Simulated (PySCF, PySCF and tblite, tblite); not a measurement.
# C5H6O2SeSi: telling isomers apart by computed NMR, part 4 of 4

PySCF and tblite. Atoms count from 0.

## Step 21: The ensemble, isomer E: properties at B97-2/pcSseg-1 in benzene

Job settings and geometry (Å):

```
{"job": {"study": "conf", "smiles": "O=c1c([SiH3])cocc1[SeH]", "search": {"seed": 6784, "n_embed": 60, "ff_keep": 14, "window": 2.5, "nmax": 2, "temps": [250, 298.15, 350], "t_ref": 298.15, "order": 0.002}, "level": {"nmr": {"xc": "B97-2", "basis": "pcSseg-1", "solvent": "benzene"}, "sp": {"xc": "B3LYP", "basis": "def2-SVP", "solvent": "benzene"}}, "kind": "conf"}, "charge": 0, "multiplicity": 1}
O      0.031425     1.902406    -0.315982
C      0.319740     0.727596    -0.109240
C     -0.671196    -0.311346     0.022861
Si    -2.445349     0.312835    -0.154069
C     -0.266645    -1.576700     0.249688
O      1.008512    -1.963649     0.365565
C      1.967564    -1.030343     0.249493
C      1.704061     0.274982     0.022545
Se     2.999958     1.632481    -0.148127
H     -2.686237     1.287976     0.903536
H     -3.303185    -0.864631     0.008330
H     -2.589059     0.887092    -1.487203
H     -0.950262    -2.406770     0.360185
H      2.962598    -1.438063     0.357192
H      1.913661     2.574122    -0.346687
```

The program printed:

```text
conformer  sym    E(xTB)   E(DFT)   G(298.15 K)  weight  dipole/D
    1     Cs      0.000    0.000    0.000   1.0000    3.506

mean shielding (ppm) by class
class atoms           250 K   298.15 K      350 K
  0 O  0           -140.823   -140.823   -140.823
  1 C  1             12.288     12.288     12.288
  2 C  2             68.752     68.752     68.752
  3 Si 3            432.806    432.806    432.806
  4 C  4             24.143     24.143     24.143
  5 O  5             78.906     78.906     78.906
  6 C  6             33.358     33.358     33.358
  7 C  7             48.902     48.902     48.902
  8 Se 8           1908.293   1908.293   1908.293
  9 H  9,10,11       27.593     27.593     27.593
 10 H  12            23.788     23.788     23.788
 11 H  13            23.576     23.576     23.576
 12 H  14            24.915     24.915     24.915
```

Wall time 46 s (1 thread of AMD EPYC 7B13, shared host). This counts the runs that the step sums up.

The search (ETKDG and KDG, UFF, GFN2-xTB) embedded 60 structures, kept 2 distinct ones after the force field and 1 after xTB; 1 was carried on (window 2.5 kcal/mol at the search's own energies). Energies: B3LYP/def2-SVP in benzene with D3(BJ).

The conformers at 298 K:

| no. | group | mirror pair | ΔE xTB | ΔE DFT | ΔG | weight (%) | μ (D) | C1–C7–Se8–H14 (°) | A, B, C (GHz) |
| --- | --- | --- | --- | --- | --- | --- | --- | --- | --- |
| 1 | Cs | no | 0.00 | 0.00 | 0.00 | 100.0 | 3.51 | 0 | 1.88, 0.57, 0.44 |

Energies in kcal/mol. ΔG holds xTB vibrations and rotation, symmetry numbers and mirror pairs.

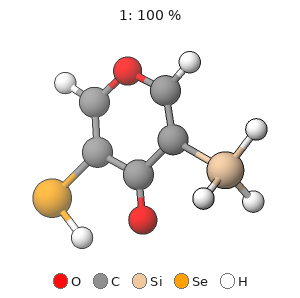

The one conformer.

Shifts against references run at the same level (1H TMS 31.81, 13C TMS 186.6, 29Si TMS 354.3 ppm of shielding), by class of atoms, at 298 K:

```
       atoms                                         environment     average
          C1                                ring carbonyl carbon       174.3
          C4                 aromatic CH next to the ring oxygen       162.4
          C6                 aromatic CH next to the ring oxygen       153.2
          C7                         substituted aromatic carbon       137.7
          C2                         substituted aromatic carbon       117.8
         H13  hydrogen on an aromatic CH next to the ring oxygen        8.23
         H12  hydrogen on an aromatic CH next to the ring oxygen        8.02
         H14                  hydrogen on a selenium bonded to C        6.90
H9, H10, H11                   hydrogen on a silicon bonded to C        4.22
          O0                                     carbonyl oxygen  -140.8 (σ)
          O5                                aromatic ring oxygen    78.9 (σ)
         Si3                            silicon bonded to C, 3 H       -78.5
         Se8                             selenium bonded to C, H    1908 (σ)
```

Effective distances for nuclear Overhauser effects, ⟨r⁻⁶⟩^(−1/6) over all pairs of two classes (Å): H9···H12 3.30.

## Step 22: Shieldings, isomer A, conformer 1: mPW1PW91/pcSseg-1 in cyclohexane

Job settings and geometry (Å):

```
{"job": {"xc": "mPW1PW91", "basis": "pcSseg-1", "solvent": "cyclohexane", "kind": "nmr", "pop": false}, "charge": 0, "multiplicity": 1}
O      1.713783    -2.203469    -0.032108
C      1.113692    -1.155423     0.173524
C     -0.309061    -0.962043     0.046443
C     -0.901433     0.230446     0.291441
Si    -2.754491     0.633036     0.164815
O     -0.196830     1.309832     0.669060
C      1.134701     1.207551     0.808537
C      1.818253     0.064908     0.588931
Se     3.682079    -0.130904     0.772245
H     -0.907152    -1.806665    -0.254984
H     -3.180190     1.098261     1.483159
H     -2.889678     1.694849    -0.830216
H     -3.438851    -0.591308    -0.237112
H      1.594110     2.137039     1.114601
H      3.516653    -1.518119     0.375583
```

The program printed:

```text
coarse grid: 64840 points
cycle   1  E = -3035.2548084530  dE =  6.896e-01  |g| = 1.065e+00  |ddm| = 4.075e+00
cycle   2  E = -3034.6896653959  dE =  5.651e-01  |g| = 1.852e+00  |ddm| = 3.441e+00
cycle   3  E = -3035.3695022451  dE = -6.798e-01  |g| = 4.326e-01  |ddm| = 3.073e+00
cycle   4  E = -3035.4029797577  dE = -3.348e-02  |g| = 1.521e-01  |ddm| = 4.897e-01
cycle   5  E = -3035.4062629406  dE = -3.283e-03  |g| = 6.492e-02  |ddm| = 1.526e-01
cycle   6  E = -3035.4070253959  dE = -7.625e-04  |g| = 2.043e-02  |ddm| = 6.579e-02
cycle   7  E = -3035.4071257080  dE = -1.003e-04  |g| = 4.777e-03  |ddm| = 2.144e-02
cycle   8  E = -3035.4071301147  dE = -4.407e-06  |g| = 1.696e-03  |ddm| = 4.559e-03
final grid: 135688 points
cycle   9  E = -3035.4071339562  dE =  1.409e-06  |g| = 2.967e-03  |ddm| = 6.252e-03
cycle  10  E = -3035.4071275759  dE =  6.380e-06  |g| = 5.938e-03  |ddm| = 9.439e-03
cycle  11  E = -3035.4071361106  dE = -8.535e-06  |g| = 6.803e-04  |ddm| = 6.540e-03
cycle  12  E = -3035.4071362031  dE = -9.252e-08  |g| = 6.147e-05  |ddm| = 5.592e-04
cycle  13  E = -3035.4071362039  dE = -7.471e-10  |g| = 1.223e-05  |ddm| = 5.314e-05
converged SCF energy = -3035.4071362039

GIAO shielding tensors (ppm)
atom      isotropic    diamagn.    paramagn.     s11        s22        s33       span
  0 O     -146.829     399.002    -545.832   -570.896   -215.839    346.247    917.143
  1 C       14.305     246.324    -232.018    -70.274    -18.197    131.387    201.661
  2 C       59.526     258.871    -199.345    -36.919     70.497    145.001    181.920
  3 C       10.810     256.642    -245.832    -87.829     14.365    105.894    193.723
  4 Si     419.101     880.015    -460.913    391.038    414.525    451.740     60.702
  5 O       72.377     397.956    -325.579    -79.342    -56.558    353.031    432.372
  6 C       29.037     246.508    -217.472    -73.335     56.036    104.410    177.745
  7 C       43.040     267.827    -224.787    -23.698     27.398    125.420    149.118
  8 Se    1930.718    2995.315   -1064.597   1365.204   2074.295   2352.654    987.450
  9 H       24.898      33.180      -8.281     21.923     23.761     29.011      7.087
 10 H       27.294      28.007      -0.713     23.962     25.849     32.071      8.108
 11 H       27.291      28.373      -1.082     23.975     25.829     32.068      8.093
 12 H       27.557      28.526      -0.969     23.847     26.612     32.211      8.364
 13 H       23.424      29.256      -5.831     17.944     23.104     29.225     11.282
 14 H       24.722      29.428      -4.705     12.905     21.920     39.341     26.436
```

Wall time 31 s (1 thread of AMD EPYC 7B13, shared host); peak memory 1.2 GiB.

In short: HOMO -6.45 eV, LUMO -1.63 eV; dipole 4.38 D.

## Step 23: Single-point energy, isomer A, conformer 1: B3LYP/pcseg-1 in cyclohexane

Changed since step 22:

```diff
@@ -1,2 +1,2 @@
-{"job": {"xc": "mPW1PW91", "basis": "pcSseg-1", "solvent": "cyclohexane", "kind": "nmr", "pop": false}, "charge": 0, "multiplicity": 1}
+{"job": {"xc": "B3LYP", "basis": "pcseg-1", "solvent": "cyclohexane", "kind": "sp"}, "charge": 0, "multiplicity": 1}
 O      1.713783    -2.203469    -0.032108
```

The program printed:

```text
coarse grid: 64840 points
cycle   1  E = -3035.1673816833  dE =  7.112e-01  |g| = 8.230e-01  |ddm| = 4.576e+00
cycle   2  E = -3034.4966411485  dE =  6.707e-01  |g| = 1.906e+00  |ddm| = 3.963e+00
cycle   3  E = -3035.2923688338  dE = -7.957e-01  |g| = 2.627e-01  |ddm| = 3.288e+00
cycle   4  E = -3035.3040740675  dE = -1.171e-02  |g| = 1.435e-01  |ddm| = 4.005e-01
cycle   5  E = -3035.3076710507  dE = -3.597e-03  |g| = 4.646e-02  |ddm| = 1.521e-01
cycle   6  E = -3035.3081607135  dE = -4.897e-04  |g| = 1.334e-02  |ddm| = 5.899e-02
cycle   7  E = -3035.3082057568  dE = -4.504e-05  |g| = 4.016e-03  |ddm| = 1.728e-02
cycle   8  E = -3035.3082091403  dE = -3.384e-06  |g| = 1.164e-03  |ddm| = 4.316e-03
final grid: 135688 points
cycle   9  E = -3035.3081981751  dE =  8.906e-07  |g| = 2.287e-03  |ddm| = 6.016e-03
cycle  10  E = -3035.3081931061  dE =  5.069e-06  |g| = 5.138e-03  |ddm| = 8.971e-03
cycle  11  E = -3035.3081994420  dE = -6.336e-06  |g| = 5.172e-04  |ddm| = 6.366e-03
cycle  12  E = -3035.3081995010  dE = -5.903e-08  |g| = 4.922e-05  |ddm| = 4.985e-04
cycle  13  E = -3035.3081995015  dE = -5.089e-10  |g| = 7.983e-06  |ddm| = 4.619e-05
converged SCF energy = -3035.3081995015
```

Run time: 11 s. Hardware: 1 thread of AMD EPYC 7B13, shared host; peak memory 0.86 GiB.

Key values: HOMO -6.17 eV, LUMO -1.74 eV; dipole 4.26 D.

## Step 24: Averages, isomer A: properties at mPW1PW91/pcSseg-1 in cyclohexane

Job settings and geometry (Å):

```
{"job": {"study": "conf", "smiles": "O=c1cc([SiH3])occ1[SeH]", "search": {"seed": 6784, "n_embed": 60, "ff_keep": 14, "window": 2.5, "nmax": 2, "temps": [250, 298.15, 350], "t_ref": 298.15, "order": 0.002}, "level": {"nmr": {"xc": "mPW1PW91", "basis": "pcSseg-1", "solvent": "cyclohexane"}, "sp": {"xc": "B3LYP", "basis": "pcseg-1", "solvent": "cyclohexane"}, "change": "mPW1PW91/pcSseg-1; solvent cyclohexane; energies B3LYP/pcseg-1"}, "kind": "conf"}, "charge": 0, "multiplicity": 1}
O      1.713783    -2.203469    -0.032108
C      1.113692    -1.155423     0.173524
C     -0.309061    -0.962043     0.046443
C     -0.901433     0.230446     0.291441
Si    -2.754491     0.633036     0.164815
O     -0.196830     1.309832     0.669060
C      1.134701     1.207551     0.808537
C      1.818253     0.064908     0.588931
Se     3.682079    -0.130904     0.772245
H     -0.907152    -1.806665    -0.254984
H     -3.180190     1.098261     1.483159
H     -2.889678     1.694849    -0.830216
H     -3.438851    -0.591308    -0.237112
H      1.594110     2.137039     1.114601
H      3.516653    -1.518119     0.375583
```

The program printed:

```text
conformer  sym    E(xTB)   E(DFT)   G(298.15 K)  weight  dipole/D
    1     Cs      0.000    0.000    0.000   1.0000    4.258

mean shielding (ppm) by class
class atoms           250 K   298.15 K      350 K
  0 O  0           -146.829   -146.829   -146.829
  1 C  1             14.305     14.305     14.305
  2 C  2             59.526     59.526     59.526
  3 C  3              10.81      10.81      10.81
  4 Si 4            419.101    419.101    419.101
  5 O  5             72.377     72.377     72.377
  6 C  6             29.037     29.037     29.037
  7 C  7              43.04      43.04      43.04
  8 Se 8           1930.717   1930.717   1930.717
  9 H  9             24.898     24.898     24.898
 10 H  10,11,12      27.381     27.381     27.381
 11 H  13            23.424     23.424     23.424
 12 H  14            24.722     24.722     24.722
```

Run time: 43 s. Hardware: 1 thread of AMD EPYC 7B13, shared host. This counts the runs that the step sums up.

Against the first level, at 298 K (shieldings, ppm; largest changes first):

```csv
atoms,B97-2/pcSseg-1 in benzene,mPW1PW91/pcSseg-1 in cyclohexane,change
O0,-133.1,-146.8,-13.8
Se8,1920,1931,+10
Si4,425.2,419.1,-6.1
C3,14.4,10.8,-3.6
C1,17.9,14.3,-3.6
C6,32.2,29.0,-3.1
C2,62.6,59.5,-3.0
C7,45.8,43.0,-2.8
O5,74.8,72.4,-2.4
"H10, H11, H12",27.50,27.38,-0.11
```

Weights: from B3LYP/def2-SVP in benzene energies 1: 100 %; from B3LYP/pcseg-1 in cyclohexane energies 1: 100 % (with a dispersion term where the level has one and the same thermal terms, so they don't follow from the SCF energies alone). Times: 59 s and 43 s.

## Step 25: Assigning the signals

Job settings and geometry (Å):

```
{"job": {"study": "set", "relation": "regioisomers", "members": [{"smiles": "[O:1]=[c:2]1[cH:3][c:4]([SiH3:5])[o:6][cH:7][c:8]1[SeH:9]"}, {"smiles": "[O:1]=[c:2]1[cH:3][c:4]([SiH3:5])[o:6][c:7]([SeH:8])[cH:9]1"}, {"smiles": "[O:1]=[c:2]1[cH:3][cH:4][o:5][c:6]([SeH:7])[c:8]1[SiH3:9]"}, {"smiles": "[O:1]=[c:2]1[cH:3][c:4]([SeH:5])[o:6][cH:7][c:8]1[SiH3:9]"}, {"smiles": "[O:1]=[c:2]1[c:3]([SiH3:4])[cH:5][o:6][cH:7][c:8]1[SeH:9]"}], "charge": 0, "search": {"seed": 6784, "n_embed": 60, "ff_keep": 14, "window": 2.5, "nmax": 2, "temps": [250, 298.15, 350], "t_ref": 298.15, "order": 0.002}, "level": {"nmr": {"xc": "B97-2", "basis": "pcSseg-1", "solvent": "benzene"}, "sp": {"xc": "B3LYP", "basis": "def2-SVP", "solvent": "benzene"}}, "dp4": {"C": [2.5, 10], "H": [0.15, 10]}, "second_levels": [{"nmr": {"xc": "mPW1PW91", "basis": "pcSseg-1", "solvent": "cyclohexane"}, "wide": true, "sp": {"xc": "B3LYP", "basis": "pcseg-1", "solvent": "cyclohexane"}, "change": "mPW1PW91/pcSseg-1; solvent cyclohexane; energies B3LYP/pcseg-1"}], "kind": "set"}, "charge": 0, "multiplicity": 1}
O      1.713783    -2.203469    -0.032108
C      1.113692    -1.155423     0.173524
C     -0.309061    -0.962043     0.046443
C     -0.901433     0.230446     0.291441
Si    -2.754491     0.633036     0.164815
O     -0.196830     1.309832     0.669060
C      1.134701     1.207551     0.808537
C      1.818253     0.064908     0.588931
Se     3.682079    -0.130904     0.772245
H     -0.907152    -1.806665    -0.254984
H     -3.180190     1.098261     1.483159
H     -2.889678     1.694849    -0.830216
H     -3.438851    -0.591308    -0.237112
H      1.594110     2.137039     1.114601
H      3.516653    -1.518119     0.375583
```

The program printed:

```text
isomer  G rel   conformers  SMILES
A     3.739      1   O=c1cc([SiH3])occ1[SeH]
B     5.207      1   O=c1cc([SiH3])oc([SeH])c1
C     3.109      1   O=c1ccoc([SeH])c1[SiH3]
D     1.950      1   O=c1cc([SeH])occ1[SiH3]
E     0.000      1   O=c1c([SiH3])cocc1[SeH]

signals of isomer A at the second level: probabilities [0.99982, 0.0, 0.00016, 1e-05, 0.0]
```

The 5 candidates (regioisomers), with energies and dipoles from their ensembles above, at 298 K; shieldings at B97-2/pcSseg-1 in benzene:

```
isomer                     SMILES  conformers    ΔE    ΔG  μ rms (D)
     A    O=c1cc([SiH3])occ1[SeH]           1  4.11  3.74       4.15
     B  O=c1cc([SiH3])oc([SeH])c1           1  6.37  5.21       3.92
     C    O=c1ccoc([SeH])c1[SiH3]           1  3.33  3.11       3.55
     D    O=c1cc([SeH])occ1[SiH3]           1  2.56  1.95       3.83
     E    O=c1c([SiH3])cocc1[SeH]           1  0.00  0.00       3.51
```

Energies in kcal/mol.

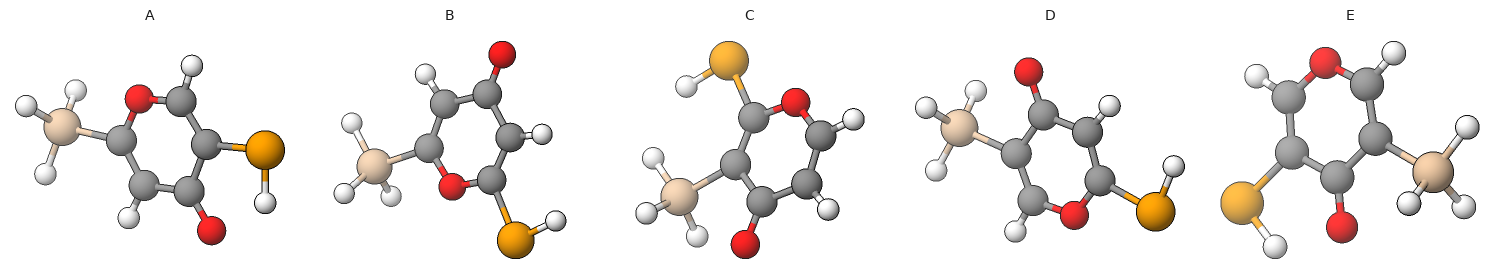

The leading conformer of each candidate.

The signals of isomer A, computed at a second level (mPW1PW91/pcSseg-1 in cyclohexane), stand in for a spectrum. The test takes 5 C values, 2 H values (hydrogens on carbon alone). Each candidate's shieldings are matched to them as sorted lists by a straight-line fit, or by a shift alone where signals are few or close (slope 1; a small slope inflates the errors), and the errors are weighed by Student-t tails (C: width 2.5 ppm, H: width 0.15 ppm).

```
candidate  C slope  C mean error  C largest  H slope  H mean error  H largest  P(C)  P(H)  P(all)
        A     0.98           0.2        0.3     1.00          0.01       0.01  99.1  50.4   100.0
        B     1.15           5.2       11.9     1.00          0.73       0.73   0.0   0.0     0.0
        C     1.37           3.5        7.2     1.00          0.04       0.04   0.0  35.6     0.0
        D     1.31           3.9        8.4     1.00          0.11       0.11   0.0  14.0     0.0
        E     1.07           2.2        4.6     1.00          0.63       0.63   0.9   0.0     0.0
```

Errors in ppm, probabilities in per cent.

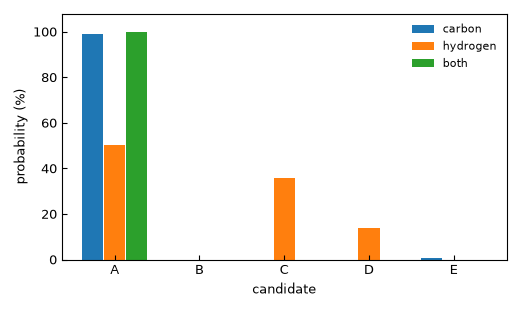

Probabilities for the signals of isomer A.

## Step 26: Outcome

The summary covers parts 1 to 4.

| quantity | value |
| --- | --- |
| conformers, isomer A | 1; the first in weight is no. 1 (Cs), 100 % at 298 K |
| root-mean-square dipole, isomer A | 4.15 D |
| averaged 13C shifts, isomer A (B97-2/pcSseg-1 in benzene) | 172.1, 168.7, 154.4, 140.7, 124.0 ppm |
| averaged 1H shifts, isomer A (B97-2/pcSseg-1 in benzene) | 8.32, 6.99, 6.82, 4.32 ppm |
| averaged 29Si shifts, isomer A (B97-2/pcSseg-1 in benzene) | -70.8 ppm |
| conformers, isomer B | 1; the first in weight is no. 1 (Cs), 100 % at 298 K |
| root-mean-square dipole, isomer B | 3.92 D |
| averaged 13C shifts, isomer B (B97-2/pcSseg-1 in benzene) | 175.9, 171.3, 171.2, 132.1, 123.5 ppm |
| averaged 1H shifts, isomer B (B97-2/pcSseg-1 in benzene) | 6.57, 6.55, 4.24, 4.00 ppm |
| averaged 29Si shifts, isomer B (B97-2/pcSseg-1 in benzene) | -70.8 ppm |
| conformers, isomer C | 1; the first in weight is no. 1 (Cs), 100 % at 298 K |
| root-mean-square dipole, isomer C | 3.55 D |
| averaged 13C shifts, isomer C (B97-2/pcSseg-1 in benzene) | 178.5, 178.1, 160.6, 126.5, 118.1 ppm |
| averaged 1H shifts, isomer C (B97-2/pcSseg-1 in benzene) | 7.90, 6.33, 4.88, 4.26 ppm |
| averaged 29Si shifts, isomer C (B97-2/pcSseg-1 in benzene) | -77.5 ppm |
| conformers, isomer D | 1; the first in weight is no. 1 (Cs), 100 % at 298 K |
| root-mean-square dipole, isomer D | 3.83 D |
| averaged 13C shifts, isomer D (B97-2/pcSseg-1 in benzene) | 177.2, 176.3, 161.4, 126.0, 120.2 ppm |
| averaged 1H shifts, isomer D (B97-2/pcSseg-1 in benzene) | 7.83, 6.57, 4.08, 4.05 ppm |
| averaged 29Si shifts, isomer D (B97-2/pcSseg-1 in benzene) | -80.2 ppm |
| conformers, isomer E | 1; the first in weight is no. 1 (Cs), 100 % at 298 K |
| root-mean-square dipole, isomer E | 3.51 D |
| averaged 13C shifts, isomer E (B97-2/pcSseg-1 in benzene) | 174.3, 162.4, 153.2, 137.7, 117.8 ppm |
| averaged 1H shifts, isomer E (B97-2/pcSseg-1 in benzene) | 8.23, 8.02, 6.90, 4.22 ppm |
| averaged 29Si shifts, isomer E (B97-2/pcSseg-1 in benzene) | -78.5 ppm |
| lowest in free energy | isomer E |
| signals of A (mPW1PW91/pcSseg-1 in cyclohexane) | best fit A, 100 % |

The search found one conformer for isomer A in the window, so the averages are its own values. Protons on O, N, S or Se exchange and bind to solvent, so their values hold for the lone molecule only. Spin-orbit coupling is left out, which matters at and beside the heavy atoms. The search found one conformer for isomer B in the window, so the averages are its own values. The search found one conformer for isomer C in the window, so the averages are its own values. The search found one conformer for isomer D in the window, so the averages are its own values. The search found one conformer for isomer E in the window, so the averages are its own values. Going from B97-2/pcSseg-1 in benzene to mPW1PW91/pcSseg-1 in cyclohexane moves O0 of isomer A most, by 13.8 ppm of raw shielding. The test names the right isomer, A, with 100 %. The stand-in spectrum is computed, so it shares geometries and errors with the candidates; a measured one would test harder.
